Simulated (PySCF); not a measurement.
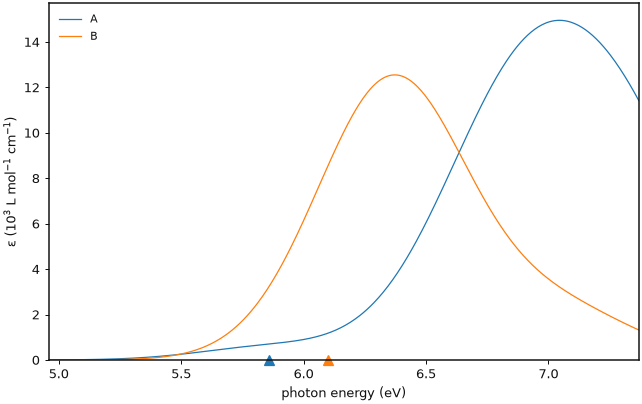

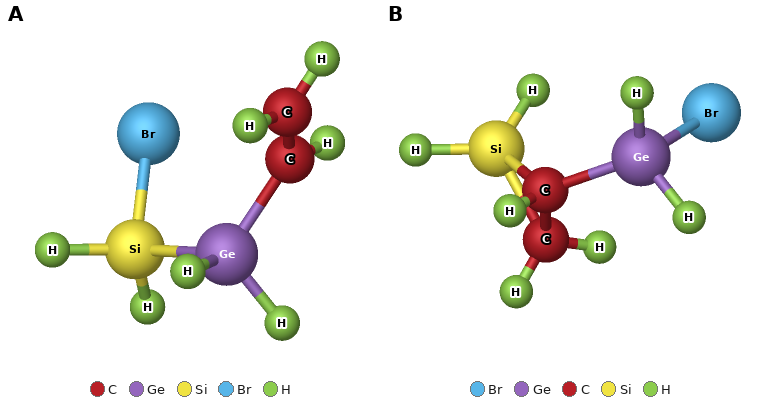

Related molecules: A is C₂H₇BrGeSi, SMILES C=[CH][GeH2][SiH2]Br, singlet; B is C₂H₇BrGeSi, SMILES [Br][GeH2][C@@H]1C[SiH2]1, singlet. Vertical TDDFT absorption, CAM-B3LYP/def2-SVPD, PySCF 2.14.0, at a GFN2-xTB geometry (no frequency check); Gaussians of 1/e half-width 0.40 eV, triangles mark S1, and the range ends where the computed states of one molecule run out.

> How does the lowest singlet move?

A: 5.86 eV (f = 0.014, mainly HOMO → LUMO (86 %)); B: 6.10 eV (f = 0.039, mainly HOMO → LUMO (90 %)). From A to B it shifts 0.24 eV to the blue.

> And the brightest state of each within the range drawn?

A: S6 at 7.00 eV, f = 0.16; B: S2 at 6.36 eV, f = 0.24.

Caveats, for all or some of the runs: core orbitals are frozen in the response; one conformer of a flexible molecule; spin-orbit coupling is left out, and with Br it can shift these levels and split any degenerate set; the tight-binding geometry is rougher than a DFT one and adds to the error.

Timing: of two timed runs behind this (TDDFT CAM-B3LYP/def2-SVPD; inputs of 12 atoms), the shorter took 46 s of wall time and the longer 55 s, on one thread of Arm Neoverse V1. The hosts were shared with other jobs, which can slow a run.
